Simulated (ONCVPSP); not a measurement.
## Pseudopotential generation: At (part 2 of 2)

Continued. System: astatine (At, Z = 85), core [Kr] 4d10 4f14 5s2, reference valence 5p6 5d10 6s2 6p5, valence charge 23. Method: ONCV potential, PBE, fully relativistic, made with ONCVPSP 4.0.1.

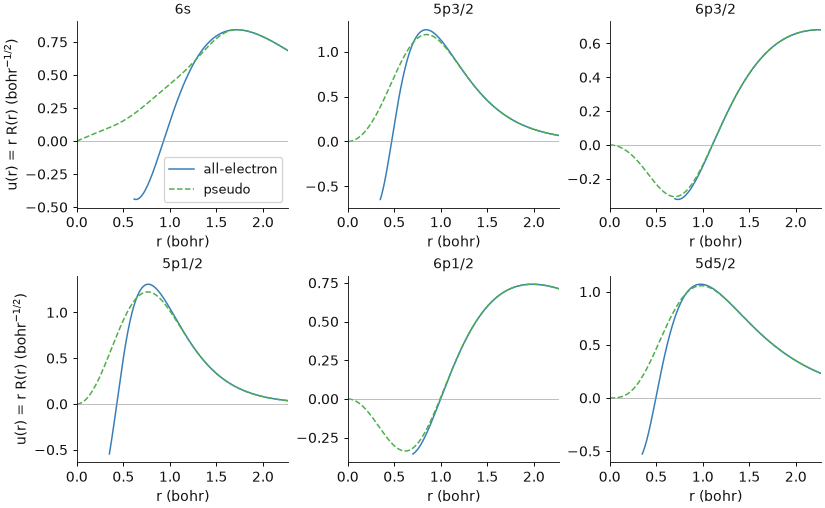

Fig. 2: Pseudo-waves (dashed) against the all-electron radial functions (solid). The innermost oscillations of some all-electron curves aren't drawn. Reference configuration 5p6 5d10 6s2 6p5.

- Matching radii: 6s at 1.75 bohr; 5p3/2 at 1.40 bohr; 6p3/2 at 1.40 bohr; 5p1/2 at 1.40 bohr; 6p1/2 at 1.40 bohr; 5d5/2 at 1.50 bohr. The curves merge smoothly, so the plot gives these only roughly.
- Nodes of the pseudo-waves: 6s has no node; 5p3/2 has no node; 6p3/2 has a node at about 1.1 bohr; 5p1/2 has no node; 6p1/2 has a node at about 1.0 bohr; 5d5/2 has no node. A node in 6p3/2 and 6p1/2 is expected, since a lower shell of the same l is also in the valence and the two must stay orthogonal.
- Cutoffs needed: 41 Ha (loose) and 66 Ha (tight), as the cutoffs at which the residual kinetic energy of the hardest occupied pseudo-wave falls to 1 and 0.1 mHa per electron.

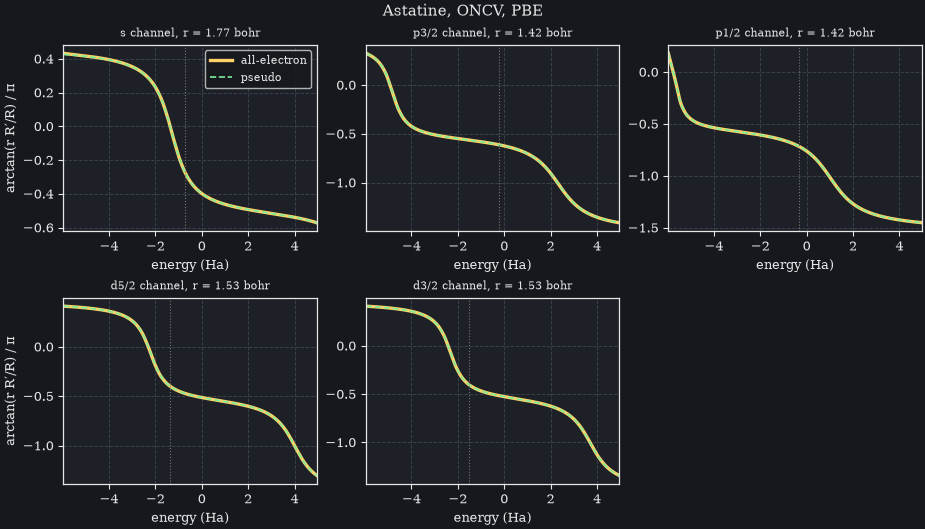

Fig. 3: Unwrapped phase arctan(r R′/R) in units of π against energy, all-electron (solid) and pseudo (dashed); the pseudo phase is matched to the all-electron one at the reference energy. Here R(r) is the radial function. The dotted line marks the reference energy of the channel. Not drawn: f7/2: not judged; f5/2: not judged.

- Ghost states: the plot shows none: the two phases stay within 0.02 rad of each other in all channels drawn. The separate test gives: no bound ghost flagged; GHOST(+) flagged for s at 35.1 eV (flags above 300 eV left out).
- Range over which the phases agree within 0.05 rad: s: over the whole range drawn; p3/2: over the whole range drawn; p1/2: over the whole range drawn; d5/2: over the whole range drawn; d3/2: over the whole range drawn.
- Poles, where the radial function vanishes at the test radius: s: all-electron at 2.3 Ha, pseudo at 2.3 Ha; p3/2: all-electron at -3.2 Ha, pseudo at -3.2 Ha; p1/2: all-electron at -4.6 Ha, pseudo at -4.6 Ha; d5/2: all-electron at -0.3 Ha, pseudo at -0.3 Ha; d3/2: all-electron at -0.5 Ha, pseudo at -0.5 Ha.

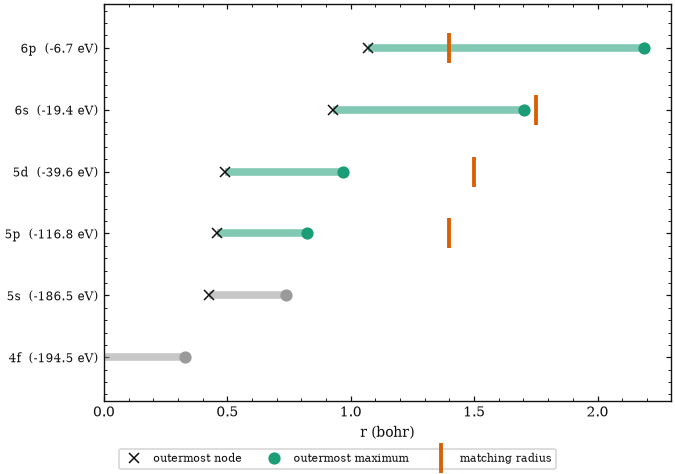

Fig. 4: Outer shells of the all-electron reference atom: each bar runs from the outermost node (or the nucleus) to the outermost maximum of u(r); the tick is the radius chosen for the pseudo-wave. Shells without a tick have no pseudo-wave of their own. Levels, nodes and maxima are from ld1.x, scalar-relativistic.

- Radii against the shells: 5p: 1.40 bohr, outside the maximum; 5d: 1.50 bohr, outside the maximum; 6s: 1.75 bohr, outside the maximum; 6p: 1.40 bohr, between node and maximum.

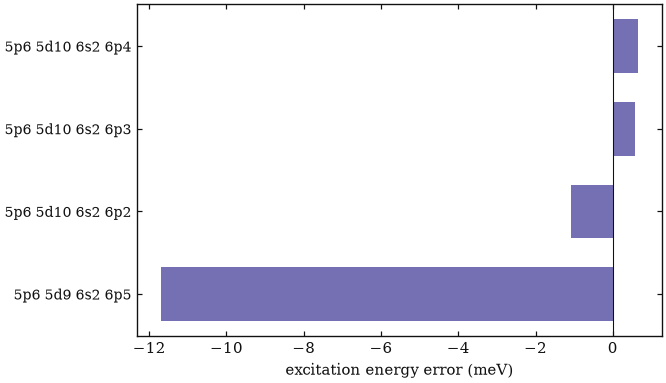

Fig. 5: Errors, all-electron minus pseudo, of the energies of valence configurations relative to the unpolarised reference 5p6 5d10 6s2 6p5.

- Worst configuration: 5p6 5d9 6s2 6p5 (charge +1): the error is -12 meV on an all-electron energy of +46.10 eV relative to the reference, or 0.025 %.
- Errors in meV: 5p6 5d10 6s2 6p4: +0.7; 5p6 5d10 6s2 6p3: +0.6; 5p6 5d10 6s2 6p2: -1.1; 5p6 5d9 6s2 6p5: -12.

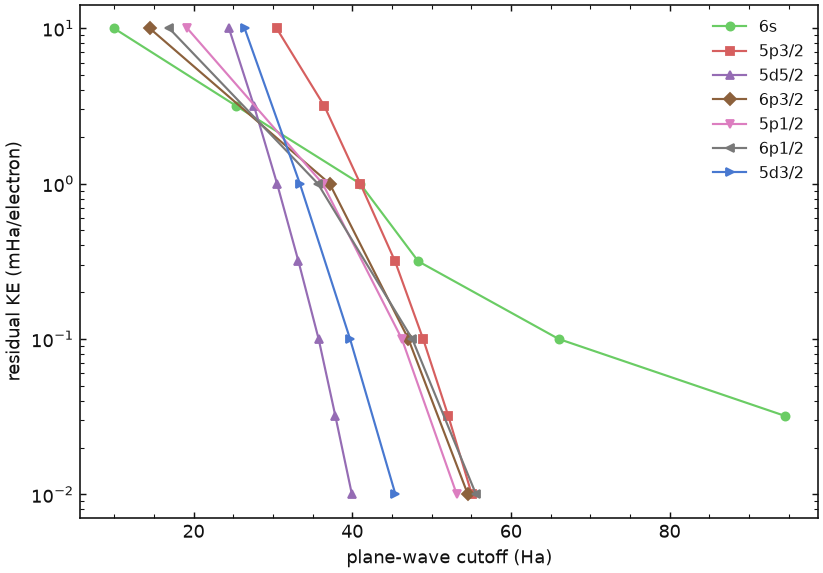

Fig. 6: Residual kinetic energy of the pseudo-waves (the first of each channel, and further valence shells) beyond the plane-wave cutoff, as the generator prints it.

- Cutoffs for the occupied states: 41 Ha for 1 mHa and 66 Ha for 0.1 mHa per electron. The first is set by 5p3/2.
- Cutoffs for 1 mHa per electron: 5p3/2: 41 Ha; 6s: 41 Ha; 6p3/2: 37 Ha; 5p1/2: 36 Ha; 6p1/2: 36 Ha; 5d3/2: 33 Ha; 5d5/2: 31 Ha.

## Summary

- outcome: generated
- cutoffs needed: 41 Ha and 66 Ha (the cutoffs at which the residual kinetic energy of the hardest occupied pseudo-wave falls to 1 and 0.1 mHa per electron)
- ghost test: no bound ghost flagged; GHOST(+) flagged for s at 35.1 eV (flags above 300 eV left out)
- largest excitation error: -12 meV (all-electron minus pseudo) for 5p6 5d9 6s2 6p5, out of 4 test configurations
- rms error of d²Exc/dni dnj: 6.45 mHa without and 3.33 mHa with the model core
- range over which the phases arctan(r R′/R) at the test radius agree within 0.05 rad (a looser test near the poles than one of phase shifts): s: over the whole range computed; p3/2: over the whole range computed; p1/2: over the whole range computed; d5/2: over the whole range computed; d3/2: over the whole range computed; f7/2: not judged, local potential alone; f5/2: not judged, local potential alone
- hardware: 1 CPU thread, shared host
- wall time: 9 s

## Remarks

Warnings of the program, in the generation or the tests: wellstate: negative energy specified for n= 6 l= 2.
